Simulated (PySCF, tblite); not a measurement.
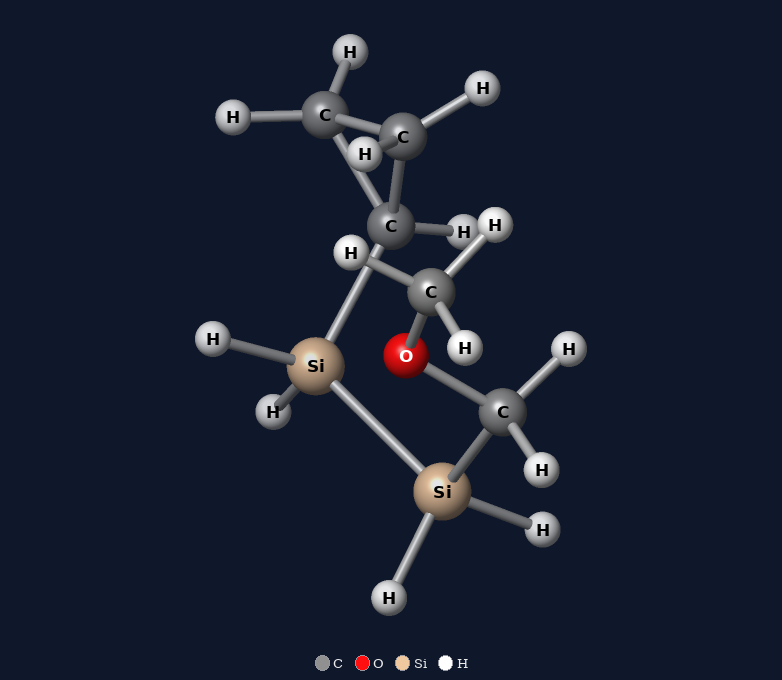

Ball-and-stick drawing of a structure.

Computed geometry: GFN2-xTB optimisation. A GFN2-xTB frequency run at this geometry shows a minimum.

Identify the structure.

Formula C₅H₁₄OSi₂. Its SMILES string is `COC[SiH2][SiH2]C1CC1`. Independent rings (smallest set): 1 of 3 members. Among its groups: ether, Si–H bond. This geometry has C1 symmetry. Coordination, clear cases only: 2 C tetrahedral; 1 O bent; 2 Si tetrahedral.

More results for the same structure follow; atom numbers are the same in all pictures, views and colours differ.

### Geometry

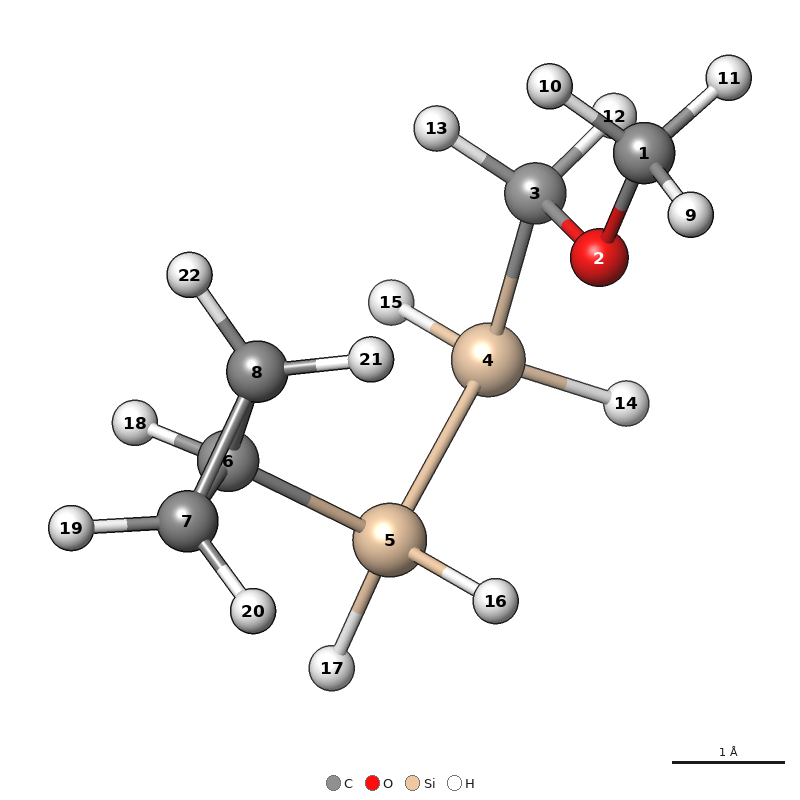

Numbered structure. A GFN2-xTB frequency run at this geometry shows a minimum.

List the bonds and their lengths. Leave out bonds to hydrogen.

```csv
bond,length (Å),order
C1–O2,1.401,single
O2–C3,1.416,single
C3–Si4,1.911,single
Si4–Si5,2.314,single
Si5–C6,1.890,single
C6–C7,1.503,single
C6–C8,1.502,single
C7–C8,1.492,single
```

### Quadrupole coupling

A GFN2-xTB frequency run at this geometry shows a minimum. Electric field gradients from the ground-state density, PBE0/pcSseg-1 (PySCF 2.14.0), non-relativistic apart from any core potentials.

Give the largest field-gradient component, the quadrupole coupling constant and the asymmetry for 17O at O2 (Q = −25.6 mb).

```tsv
atom	V_zz (a.u.)	e²qQ/h (MHz)	η
O2	−2.025	12.18	0.99
```

### NMR shielding

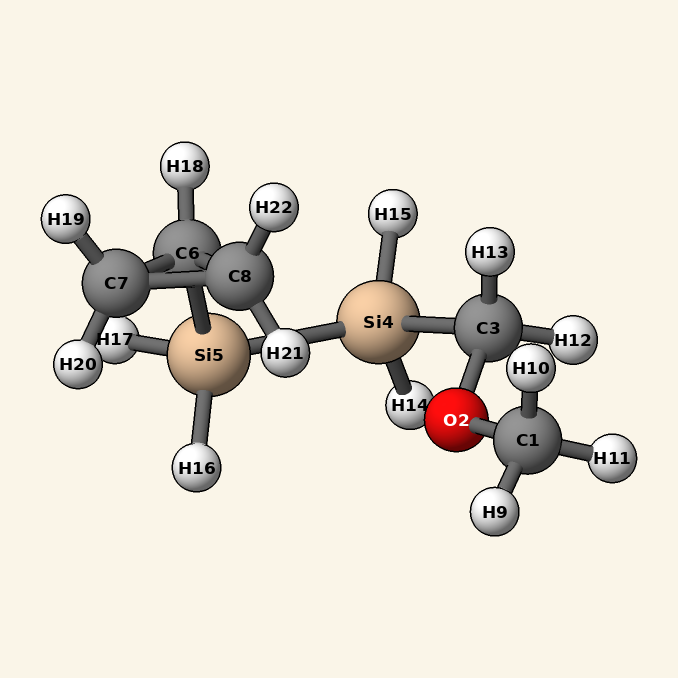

A GFN2-xTB frequency run at this geometry shows a minimum. Properties computed with GIAO PBE0/pcSseg-1 NMR shielding, non-relativistic, gas phase (PySCF 2.14.0). Principal shieldings σ11 ≤ σ22 ≤ σ33, span Ω = σ33 − σ11, skew κ = 3(σiso − σ22)/Ω.

Give the shielding tensors of the O atoms.

| atom | σ11 | σ22 | σ33 | σiso | Ω | κ |
| --- | --- | --- | --- | --- | --- | --- |
| O2 | 301.3 | 322.2 | 336.3 | 319.9 | 34.9 | −0.19 |

Shieldings and span in ppm.

### Electronic properties

A GFN2-xTB frequency run at this geometry shows a minimum. Method: PBE0/pcSseg-1, gas phase (PySCF 2.14.0).

What does the calculation give?

- dipole moment: 1.93 D
- HOMO energy (Kohn–Sham orbital): −7.54 eV
- LUMO energy (Kohn–Sham orbital): 0.34 eV
- HOMO–LUMO gap: 7.88 eV

### Charges

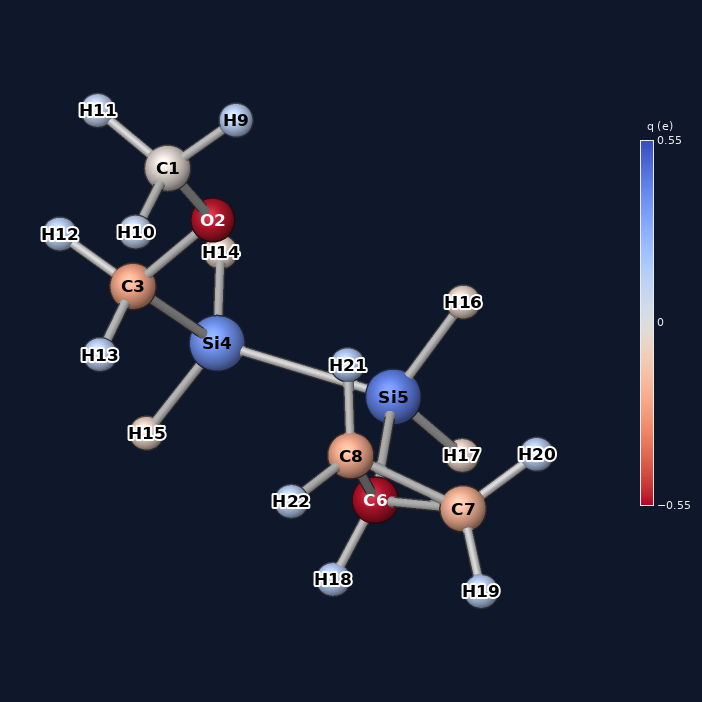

Atoms are coloured by their Mulliken charges. A GFN2-xTB frequency run at this geometry shows a minimum. Level of theory: PBE0/pcSseg-1, gas phase (PySCF 2.14.0).

List the Mulliken charges.

| atom | value (e) |
| --- | --- |
| C1 | −0.03 |
| O2 | −0.53 |
| C3 | −0.23 |
| Si4 | 0.36 |
| Si5 | 0.41 |
| C6 | −0.54 |
| C7 | −0.20 |
| C8 | −0.22 |
| H9 | 0.12 |
| H10 | 0.09 |
| H11 | 0.09 |
| H12 | 0.12 |
| H13 | 0.12 |
| H14 | −0.06 |
| H15 | −0.07 |
| H16 | −0.06 |
| H17 | −0.06 |
| H18 | 0.14 |
| H19 | 0.13 |
| H20 | 0.13 |
| H21 | 0.15 |
| H22 | 0.12 |

Mulliken values depend strongly on the basis set and can even reverse the polarity of a bond. The geometry is semi-empirical. Around Si such bond lengths and angles can be off by a tenth of an ångström or more and by several degrees, and values that hang on the shape move with them.

Wall-clock with 22 atoms in the input: PBE0/pcSseg-1 NMR shielding in PySCF, 1.8 min, on one thread of Arm Neoverse N1. The hosts were shared with other jobs.
